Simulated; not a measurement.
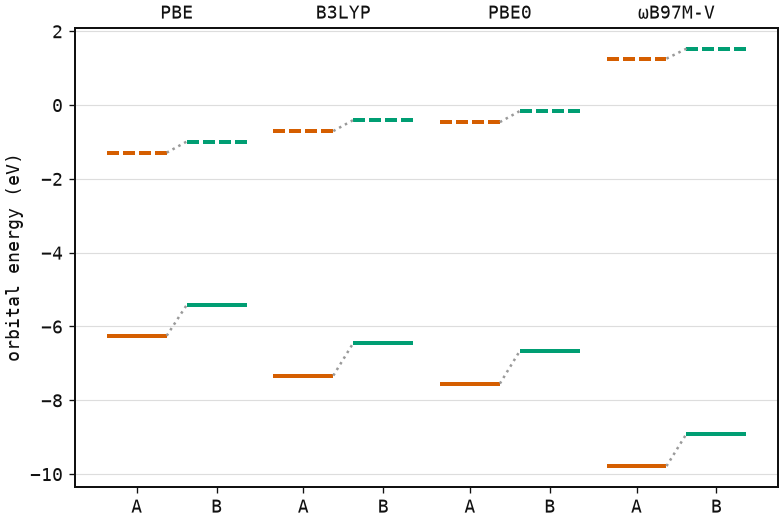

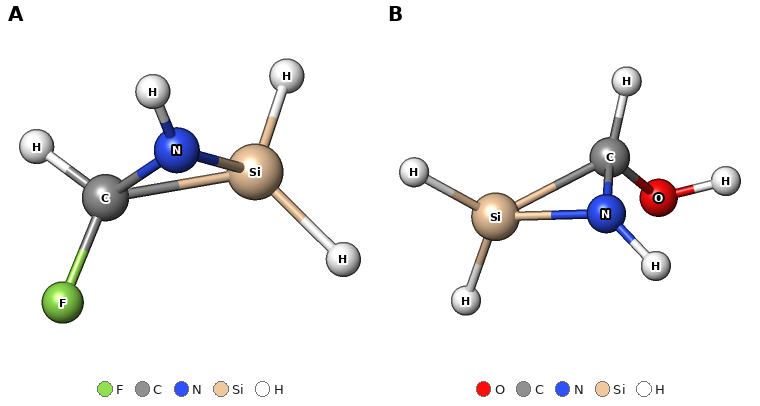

One change: A, CH₄FNSi (SMILES F[C@H]1N[SiH2]1), becomes B, CH₅NOSi (SMILES O[C@@H]1N[SiH2]1). F on C is replaced by OH. HOMO (solid) and LUMO (dashed) computed in def2-TZVPP at PBE0-D4/def2-TZVP geometries, both minima by their frequencies, gas phase. Empty levels above zero depend strongly on the basis.

> What does the change do to HOMO and LUMO?

PBE: the HOMO rises by 0.83 eV, the LUMO rises by 0.30 eV, and the separation goes from 4.96 to 4.43 eV. B3LYP: the HOMO rises by 0.89 eV, the LUMO rises by 0.30 eV, and the separation goes from 6.63 to 6.04 eV. PBE0: the HOMO rises by 0.89 eV, the LUMO rises by 0.30 eV, and the separation goes from 7.09 to 6.50 eV. ωB97M-V: the HOMO rises by 0.88 eV, the LUMO rises by 0.27 eV, and the separation goes from 11.04 to 10.44 eV.

> Do the functionals agree on the effect?

They agree on the direction for both levels; the HOMO shift lies between 0.83 and 0.89 eV and the LUMO shift between 0.27 and 0.30 eV, while the separations themselves differ by up to 6.1 eV between functionals.
